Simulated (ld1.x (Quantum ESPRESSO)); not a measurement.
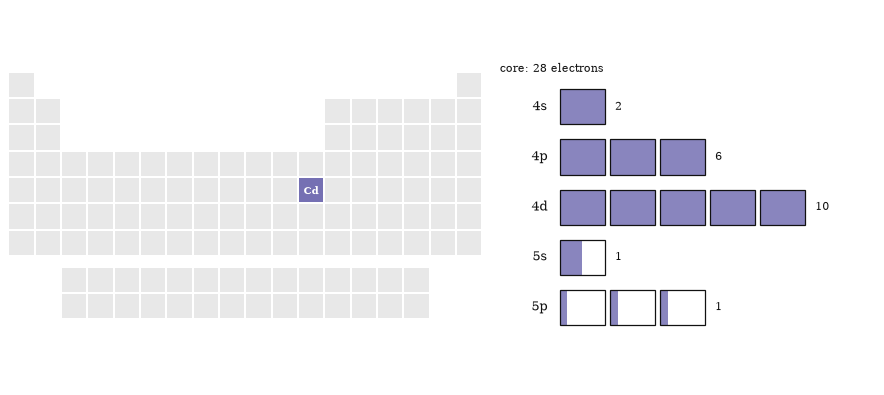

Left, the place of cadmium in the periodic table; right, the valence shells of the reference configuration: a box for each of the 2l + 1 orbitals, shaded by the share of the shell that is filled, with the electron count at the right.

## Cd: pseudopotential generation (part 1 of 2)

System: cadmium (Cd, Z = 48), core [Ar] 3d10, reference valence 4s2 4p6 4d10 5s1 5p1, valence charge 20.
Method: PAW potential, revPBE, scalar-relativistic, made with ld1.x (Quantum ESPRESSO) 7.5.

## Input file
```
 &input
   title='Cd', zed=48., rel=1, dft='REVPBE', iswitch=3,
   config='[Kr] 4d10 5s1 5p1',
   nld=3, rlderiv=2.20, eminld=-10.0, emaxld=5.0, deld=0.04
 /
 &inputp
   pseudotype=3, lpaw=.true., tm=.true., lloc=-1, rcloc=1.70,
   nlcc=.true., new_core_ps=.true., rcore=1.35,
   which_augfun='PSQ', rmatch_augfun_nc=.true.,
   file_pseudopw='Cd.UPF', file_wfcaegen='ae.wfc', file_wfcncgen='nc.wfc', file_beta='beta', file_chi='chi', file_wfcusgen='us.wfc'
 /
6
4S  1  0   2.00   0.00  1.25  1.50  0.0
5S  2  0   1.00   0.00  1.25  1.50  0.0
4P  2  1   6.00   0.00  1.55  1.80  0.0
5P  3  1   1.00   0.00  1.55  1.80  0.0
4D  3  2  10.00   0.00  1.65  2.00  0.0
4D  3  2   0.00  -0.30  1.65  2.00  0.0
 &test
   configts(1)='4s2 4p6 4d10 5s1 5p1'
 /
```

## Input of the test run
```
 &input
   title='Cd', zed=48., rel=1, dft='REVPBE', iswitch=2,
   config='[Kr] 4d10 5s1 5p1'
 /
 &test
   file_pseudo='Cd.UPF', nconf=8,
   configts(1)='4s2 4p6 4d10 5s1 5p1',
   configts(2)='4s2 4p6 4d10 5s2 5p0',
   configts(3)='4s2 4p6 4d10 5s1 5p0',
   configts(4)='4s2 4p6 4d10 5s0 5p0',
   configts(5)='4s2 4p6 4d10 5s0 5p2',
   configts(6)='4s2 4p6 4d10 5s0 5p1',
   configts(7)='4s2 4p6 4d9 5s0 5p0',
   configts(8)='4s2 4p6 4d9 5s2 5p1'
 /
```

Hardware: 1 CPU thread, shared host.

Launched with:
```bash
ld1.x < Cd.in > Cd.out
```

## Log
```
     Program LD1 v.7.5
     --------------------------- All-electron run ----------------------------

     Cd
     scalar relativistic calculation

     atomic number is 48.00
     dft =REVPBE   lsd =0 sic =0 latt =0  beta=0.20 tr2=1.0E-14
     Exchange-correlation= REVPBE
                           (   1   4   4   4   0   0   0)
     mesh =1239 r(mesh) =  99.86297 a.u. xmin = -7.00 dx = 0.01250
     1 Ry =  13.60569312 eV, c = 137.03599908

     n l     nl                  e(Ry)          e(Ha)          e(eV)
     1 0     1S 1( 2.00)     -1949.8310      -974.9155    -26528.8022
     2 0     2S 1( 2.00)      -289.5943      -144.7972     -3940.1314
     2 1     2P 1( 6.00)      -259.8355      -129.9177     -3535.2415
     3 0     3S 1( 2.00)       -54.0930       -27.0465      -735.9728
     3 1     3P 1( 6.00)       -44.3326       -22.1663      -603.1756
     4 0     4S 1( 2.00)        -7.9297        -3.9648      -107.8886
     4 1     4P 1( 6.00)        -5.0674        -2.5337       -68.9449
     3 2     3D 1(10.00)       -29.0696       -14.5348      -395.5125
     4 2     4D 1(10.00)        -1.0029        -0.5014       -13.6448
     5 0     5S 1( 1.00)        -0.5025        -0.2512        -6.8362
     5 1     5P 1( 1.00)        -0.1474        -0.0737        -2.0056

     final scf error:  1.6E-15 reached in  36 iterations

     Etot =  -11189.428648 Ry,   -5594.714324 Ha, -152239.932402 eV

     Ekin =   11643.657395 Ry,    5821.828697 Ha,  158420.029343 eV
     Encl =  -27047.455149 Ry,  -13523.727575 Ha, -367999.374517 eV
     Eh   =    4523.301750 Ry,    2261.650875 Ha,   61542.655509 eV
     Exc  =    -308.932643 Ry,    -154.466322 Ha,   -4203.242737 eV

     normalization and overlap integrals

     s(1S/1S) =  1.000000  <r> =   0.0304  <r2> =    0.0012  r(max) =   0.0196
     s(2S/2S) =  1.000000  <r> =   0.1316  <r2> =    0.0204  r(max) =   0.1112
     s(2P/2P) =  1.000000  <r> =   0.1149  <r2> =    0.0161  r(max) =   0.0888
     s(3S/3S) =  1.000000  <r> =   0.3582  <r2> =    0.1468  r(max) =   0.3218
     s(3P/3P) =  1.000000  <r> =   0.3570  <r2> =    0.1480  r(max) =   0.3178
     s(4S/4S) =  1.000000  <r> =   0.8794  <r2> =    0.8762  r(max) =   0.7916
     s(4P/4P) =  1.000000  <r> =   0.9604  <r2> =    1.0567  r(max) =   0.8427
     s(3D/3D) =  1.000000  <r> =   0.3347  <r2> =    0.1333  r(max) =   0.2668
     s(4D/4D) =  1.000000  <r> =   1.2784  <r2> =    1.9878  r(max) =   0.9790
     s(5S/5S) =  1.000000  <r> =   2.8153  <r2> =    9.1593  r(max) =   2.2906
     s(5P/5P) =  1.000000  <r> =   4.2333  <r2> =   21.5034  r(max) =   3.1702

     ------------------------ End of All-electron run ------------------------

     --------------------- Generating PAW atomic setup --------------------

      Generating local potential from pseudized AE potential:
      Matching radius rcloc =   1.7000

      Local pseudo, rcloc= 1.697 Estimated cut-off energy=     8.74 Ry

      Computing core charge for nlcc:

       r > 1.35 : true rho core
      Core charge pseudized with two Bessel functions
      Integrated core pseudo-charge :   0.08
      Wfc-us  4S rcutus= 1.498  Estimated cut-off energy=    24.93 Ry
      Wfc-us  5S rcutus= 1.498  Estimated cut-off energy=    50.56 Ry
      Wfc-us  4P rcutus= 1.784  Estimated cut-off energy=    27.58 Ry
      Wfc-us  5P rcutus= 1.784  Estimated cut-off energy=    51.67 Ry
      Wfc-us  4D rcutus= 2.021  Estimated cut-off energy=    29.15 Ry
      Wfc-us  4D rcutus= 2.021  Estimated cut-off energy=    42.90 Ry

     Required augmentation: PSQ   radius:    2.000000

     Q pseudized with Bessel functions
     Expected ecutrho=     169.0680 due to l1=  0   l2=  2

     Estimated PAW energy = -606.232750 Ryd

     The PAW screened D coefficients
     3.11072     2.82381     0.00000     0.00000     0.00000     0.00000
     2.82381     1.12384     0.00000     0.00000     0.00000     0.00000
     0.00000     0.00000    -3.37838     0.35510     0.00000     0.00000
     0.00000     0.00000     0.35510    -0.27089     0.00000     0.00000
     0.00000     0.00000     0.00000     0.00000    -1.24740    -0.65701
     0.00000     0.00000     0.00000     0.00000    -0.65701    -0.40915

     The PAW descreened D coefficients (US)
    -2.00931    -2.09999     0.00000     0.00000     0.00000     0.00000
    -2.09999    -1.54785     0.00000     0.00000     0.00000     0.00000
     0.00000     0.00000     2.23894    -1.12445     0.00000     0.00000
     0.00000     0.00000    -1.12445    -2.87851     0.00000     0.00000
     0.00000     0.00000     0.00000     0.00000     3.49897     2.08284
     0.00000     0.00000     0.00000     0.00000     2.08284     1.21471

     ------------------- End of pseudopotential generation -------------------

     --------------------------- All-electron run ----------------------------

     Cd
     scalar relativistic calculation

     atomic number is 48.00
     dft = SLA  PW   REVX PBC   lsd =0 sic =0 latt =0  beta=0.20 tr2=1.0E-14
     Exchange-correlation=  SLA  PW   REVX PBC
                           (   1   4   4   4   0   0   0)
     mesh =1239 r(mesh) =  99.86297 a.u. xmin = -7.00 dx = 0.01250
     1 Ry =  13.60569312 eV, c = 137.03599908

     n l     nl                  e(Ry)          e(Ha)          e(eV)
     1 0     1S 1( 2.00)     -1949.8310      -974.9155    -26528.8022
     2 0     2S 1( 2.00)      -289.5943      -144.7972     -3940.1314
     2 1     2P 1( 6.00)      -259.8355      -129.9177     -3535.2415
     3 0     3S 1( 2.00)       -54.0930       -27.0465      -735.9728
     3 1     3P 1( 6.00)       -44.3326       -22.1663      -603.1756
     4 0     4S 1( 2.00)        -7.9297        -3.9648      -107.8886
     4 1     4P 1( 6.00)        -5.0674        -2.5337       -68.9449
     3 2     3D 1(10.00)       -29.0696       -14.5348      -395.5125
     4 2     4D 1(10.00)        -1.0029        -0.5014       -13.6448
     5 0     5S 1( 1.00)        -0.5025        -0.2512        -6.8362
     5 1     5P 1( 1.00)        -0.1474        -0.0737        -2.0056

     final scf error:  1.6E-15 reached in  36 iterations

     Etot =  -11189.428648 Ry,   -5594.714324 Ha, -152239.932402 eV

     Ekin =   11643.657395 Ry,    5821.828697 Ha,  158420.029343 eV
     Encl =  -27047.455149 Ry,  -13523.727575 Ha, -367999.374517 eV
     Eh   =    4523.301750 Ry,    2261.650875 Ha,   61542.655509 eV
     Exc  =    -308.932643 Ry,    -154.466322 Ha,   -4203.242737 eV

     normalization and overlap integrals

     s(1S/1S) =  1.000000  <r> =   0.0304  <r2> =    0.0012  r(max) =   0.0196
     s(2S/2S) =  1.000000  <r> =   0.1316  <r2> =    0.0204  r(max) =   0.1112
     s(2P/2P) =  1.000000  <r> =   0.1149  <r2> =    0.0161  r(max) =   0.0888
     s(3S/3S) =  1.000000  <r> =   0.3582  <r2> =    0.1468  r(max) =   0.3218
     s(3P/3P) =  1.000000  <r> =   0.3570  <r2> =    0.1480  r(max) =   0.3178
     s(4S/4S) =  1.000000  <r> =   0.8794  <r2> =    0.8762  r(max) =   0.7916
     s(4P/4P) =  1.000000  <r> =   0.9604  <r2> =    1.0567  r(max) =   0.8427
     s(3D/3D) =  1.000000  <r> =   0.3347  <r2> =    0.1333  r(max) =   0.2668
     s(4D/4D) =  1.000000  <r> =   1.2784  <r2> =    1.9878  r(max) =   0.9790
     s(5S/5S) =  1.000000  <r> =   2.8153  <r2> =    9.1593  r(max) =   2.2906
     s(5P/5P) =  1.000000  <r> =   4.2333  <r2> =   21.5034  r(max) =   3.1702

     ------------------------ End of All-electron run ------------------------

     Computing logarithmic derivative in   2.19256
     Computing logarithmic derivative in   2.19256
     Computing the partial wave expansion
     R is outside the sphere for l=    0 j= 0.00
     R is outside the sphere for l=    0 j= 0.00
     R is outside the sphere for l=    1 j= 0.00
     R is outside the sphere for l=    1 j= 0.00
     R is outside the sphere for l=    2 j= 0.00
     R is outside the sphere for l=    2 j= 0.00

     ---------------------- Testing the pseudopotential ----------------------

     Cd
     scalar relativistic calculation

     atomic number is 48.00   valence charge is 20.00
     dft = SLA  PW   REVX PBC   lsd =0 sic =0 latt =0  beta=0.20 tr2=1.0E-14
     mesh =1239 r(mesh) =  99.86297 xmin = -7.00 dx = 0.01250

     n l     nl             e AE (Ry)        e PS (Ry)    De AE-PS (Ry)
     1 0     4S   1( 2.00)       -7.92967       -7.92961       -0.00005
     2 1     4P   1( 6.00)       -5.06736       -5.06732       -0.00004
     3 2     4D   1(10.00)       -1.00287       -1.00285       -0.00003
     2 0     5S   1( 1.00)       -0.50245       -0.50245       -0.00001
     3 1     5P   1( 1.00)       -0.14741       -0.14741       -0.00000

     eps = 8.3E-16  iter =  6

     Etot =  -11189.428648 Ry,   -5594.714324 Ha, -152239.932402 eV
     Etotps =  -606.232740 Ry,    -303.116370 Ha,   -8248.216628 eV

     Ekin =     443.711528 Ry,     221.855764 Ha,    6037.002888 eV
     Encl =   -1029.451499 Ry,    -514.725749 Ha,  -14006.401174 eV
     Ehrt =     288.440040 Ry,     144.220020 Ha,    3924.426667 eV
     Ecxc =    -308.932810 Ry,    -154.466405 Ha,   -4203.245010 eV
     (Ecc =      -0.048930 Ry,      -0.024465 Ha,      -0.665724 eV)

     ---------------------- End of pseudopotential test ----------------------
```

## Output of the test run (extracts)
```
     ---------------------- Testing the pseudopotential ----------------------

     Cd
     scalar relativistic calculation

     atomic number is 48.00   valence charge is 20.00
     dft =SLA  PW   REVX PBC   lsd =0 sic =0 latt =0  beta=0.20 tr2=1.0E-14
     mesh =1239 r(mesh) =  99.86297 xmin = -7.00 dx = 0.01250

     n l     nl             e AE (Ry)        e PS (Ry)    De AE-PS (Ry)
     1 0     4S   1( 2.00)       -7.92967       -7.92961       -0.00005
     2 1     4P   1( 6.00)       -5.06736       -5.06732       -0.00004
     3 2     4D   1(10.00)       -1.00287       -1.00285       -0.00003
     2 0     5S   1( 1.00)       -0.50245       -0.50245       -0.00001
     3 1     5P   1( 1.00)       -0.14741       -0.14741       -0.00000

     eps = 8.1E-16  iter =  6

     Etot =  -11189.428647 Ry,   -5594.714324 Ha, -152239.932397 eV
     Etotps =  -606.232740 Ry,    -303.116370 Ha,   -8248.216628 eV

     Ekin =     443.711528 Ry,     221.855764 Ha,    6037.002889 eV
     Encl =   -1029.451499 Ry,    -514.725749 Ha,  -14006.401174 eV
     Ehrt =     288.440040 Ry,     144.220020 Ha,    3924.426668 eV
     Ecxc =    -308.932810 Ry,    -154.466405 Ha,   -4203.245010 eV
     (Ecc =      -0.048930 Ry,      -0.024465 Ha,      -0.665724 eV)

     ---------------------- End of pseudopotential test ----------------------

     ---------------------- Testing the pseudopotential ----------------------

     Cd
     scalar relativistic calculation

     atomic number is 48.00   valence charge is 20.00
     dft =SLA  PW   REVX PBC   lsd =0 sic =0 latt =0  beta=0.20 tr2=1.0E-14
     mesh =1239 r(mesh) =  99.86297 xmin = -7.00 dx = 0.01250

     n l     nl             e AE (Ry)        e PS (Ry)    De AE-PS (Ry)
     1 0     4S   1( 2.00)       -7.78226       -7.78252        0.00026
     2 1     4P   1( 6.00)       -4.91932       -4.91954        0.00022
     3 2     4D   1(10.00)       -0.85918       -0.85911       -0.00007
     2 0     5S   1( 2.00)       -0.40873       -0.40868       -0.00005
     3 1     5P   1( 0.00)       -0.08363       -0.08358       -0.00005

     eps = 8.1E-15  iter = 18

     Etot =  -11189.769555 Ry,   -5594.884778 Ha, -152244.570683 eV
     Etotps =  -606.573737 Ry,    -303.286869 Ha,   -8252.856124 eV
     dEtot_ae =      -0.340908 Ry
     dEtot_ps =      -0.340997 Ry,   Delta E=       0.000089 Ry

     Ekin =     444.087176 Ry,     222.043588 Ha,    6042.113840 eV
     Encl =   -1032.871192 Ry,    -516.435596 Ha,  -14052.928473 eV
     Ehrt =     291.281711 Ry,     145.640856 Ha,    3963.089578 eV
     Ecxc =    -309.071433 Ry,    -154.535716 Ha,   -4205.131068 eV
     (Ecc =      -0.048930 Ry,      -0.024465 Ha,      -0.665724 eV)

     ---------------------- End of pseudopotential test ----------------------

     ---------------------- Testing the pseudopotential ----------------------

     Cd
     scalar relativistic calculation

     atomic number is 48.00   valence charge is 20.00
     dft =SLA  PW   REVX PBC   lsd =0 sic =0 latt =0  beta=0.20 tr2=1.0E-14
     mesh =1239 r(mesh) =  99.86297 xmin = -7.00 dx = 0.01250

     n l     nl             e AE (Ry)        e PS (Ry)    De AE-PS (Ry)
     1 0     4S   1( 2.00)       -8.42980       -8.42956       -0.00024
     2 1     4P   1( 6.00)       -5.56820       -5.56804       -0.00016
     3 2     4D   1(10.00)       -1.50259       -1.50237       -0.00021
     2 0     5S   1( 1.00)       -0.94843       -0.94842       -0.00001
     3 1     5P   1( 0.00)       -0.53415       -0.53395       -0.00020

     eps = 5.4E-15  iter =  9

     Etot =  -11189.097265 Ry,   -5594.548633 Ha, -152235.423717 eV
     Etotps =  -605.901357 Ry,    -302.950678 Ha,   -8243.707922 eV
     dEtot_ae =       0.331382 Ry
     dEtot_ps =       0.331384 Ry,   Delta E=      -0.000002 Ry

     Ekin =     443.538920 Ry,     221.769460 Ha,    6034.654434 eV
     Encl =   -1019.497798 Ry,    -509.748899 Ha,  -13870.974176 eV
     Ehrt =     278.730304 Ry,     139.365152 Ha,    3792.318979 eV
     Ecxc =    -308.672783 Ry,    -154.336391 Ha,   -4199.707159 eV
     (Ecc =      -0.048930 Ry,      -0.024465 Ha,      -0.665724 eV)

     ---------------------- End of pseudopotential test ----------------------
```

(Continued in part 2.) Outcome of the run: generated, but the overlap operator is not positive, so unusable.

Run time: the run behind this took 2.2 s (wall time) on one thread (processor not recorded).
